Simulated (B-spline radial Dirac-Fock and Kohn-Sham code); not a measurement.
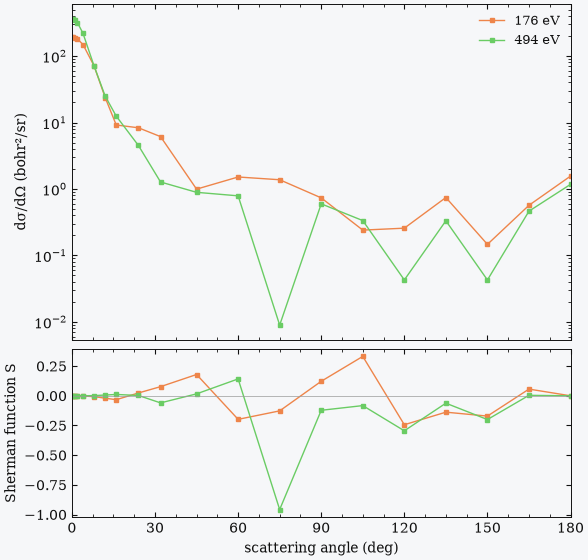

Figure. Differential cross section for elastic electron scattering and the Sherman function against angle at 176 eV and 494 eV, computed at the marked angles. Species: neutral Th. The calculation used Dirac partial waves in the static Dirac–Fock field with Furness–McCarthy exchange, no polarisation or absorption (a radial B-spline solver).

Describe what the figure shows.

At 176 eV the cross section is 193 bohr²/sr at 0°, 0.73 at 90° and 1.6 at 180°, with minima near 45°, 105° and 150°; among the marked angles the Sherman function is largest in size at 105° (0.33), though it can peak far more sharply between them at a deep minimum; the integral is 28.3 bohr². At 494 eV the cross section is 363 bohr²/sr at 0°, 0.60 at 90° and 1.2 at 180°, with minima near 75°, 120° and 150°; among the marked angles the Sherman function is largest in size at 75° (−0.96), though it can peak far more sharply between them at a deep minimum; the integral is 23.1 bohr². The model is rough under about 200 eV.
